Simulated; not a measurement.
# Ga₂S₃ and In₂S₃ side by side

Ga₂S₃ and In₂S₃ in single layers of one structure, both from a PBE calculation with spin–orbit coupling by the program. They differ in one element alone, Ga and In, which stand in one column of the periodic table. Each panel has its zero at its own valence-band top.

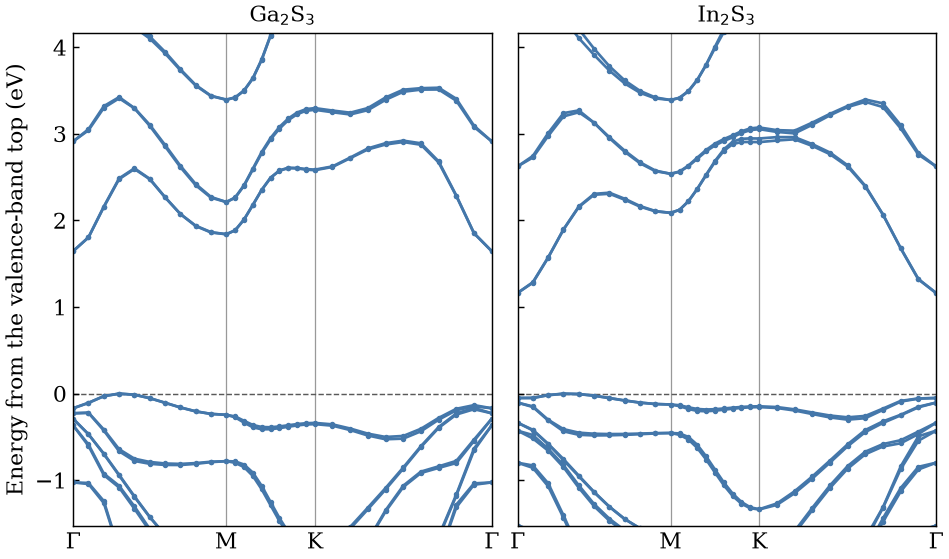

| compound | a (Å) | gap on the path (eV) | kind | valence top | conduction bottom |
| --- | --- | --- | --- | --- | --- |
| Ga₂S₃ | 3.65 | 1.65 | indirect | between Γ and M (about 30 % of the way from Γ) | Γ |
| In₂S₃ | 3.93 | 1.16 | indirect | between Γ and M (about 30 % of the way from Γ) | Γ |

From Ga₂S₃ to In₂S₃ the gap falls, from 1.65 to 1.16 eV. Both gaps are indirect on this path. Spin–orbit coupling is included.

What the underlying runs cost (SCF and bands, PBE, spin-orbit, 5 atoms, cutoff 420 eV), all on 4 threads of Arm Neoverse V2, shared host:

| formula | k-mesh | wall time |
| --- | --- | --- |
| Ga2S3 | 9×9×1 | 62 s |
| In2S3 | 6×6×1 | 52 s |
